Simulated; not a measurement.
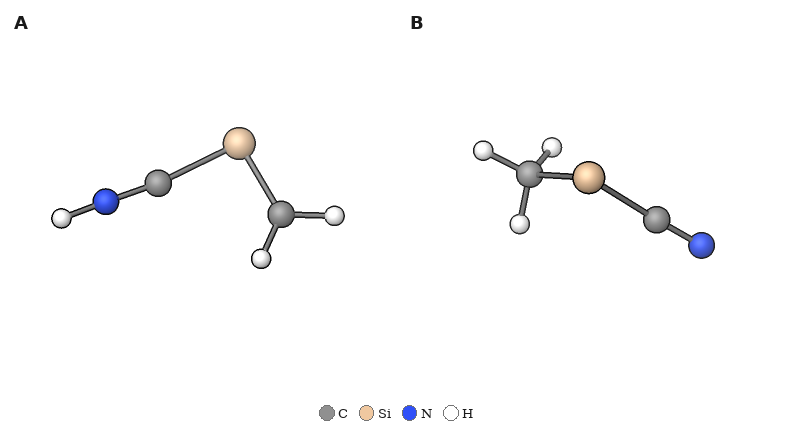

2 stationary structures of one formula. Geometries: PBE0-D4/def2-TZVP. Electronic energies: ωB97M-V/def2-TZVPP, without zero-point energy. No frequency run is at hand to confirm each as a minimum. Each is one conformer, not always the lowest.

Question: Rank them by energy, lowest first.

Answer: B is lowest (Cs); A lies 1.696 eV above it (Cs).

Give E(B) − E(A) in eV at these levels too: r2SCAN-D4/def2-TZVPP; B3LYP-D4/def2-TZVPP; PBE-D4/def2-TZVPP; PBE0-D4/def2-TZVPP; PBE0-D4/def2-TZVP; ωB97M-V/def2-TZVPP; RHF-CCSD(T) (frozen core)/def2-TZVPP.

| level | E(B) − E(A) (eV) |
| --- | --- |
| r2SCAN-D4/def2-TZVPP | −1.387 |
| B3LYP-D4/def2-TZVPP | −1.527 |
| PBE-D4/def2-TZVPP | −1.312 |
| PBE0-D4/def2-TZVPP | −1.493 |
| PBE0-D4/def2-TZVP | −1.506 |
| ωB97M-V/def2-TZVPP | −1.696 |
| RHF-CCSD(T) (frozen core)/def2-TZVPP | −1.659 |

Time and hardware: 14 timed runs behind this (inputs of 7 atoms) took 1.4 to 46 s of wall time each (median 2.8 s), on 2 threads of Arm Neoverse V2. The hosts were shared, and the program was a development build.
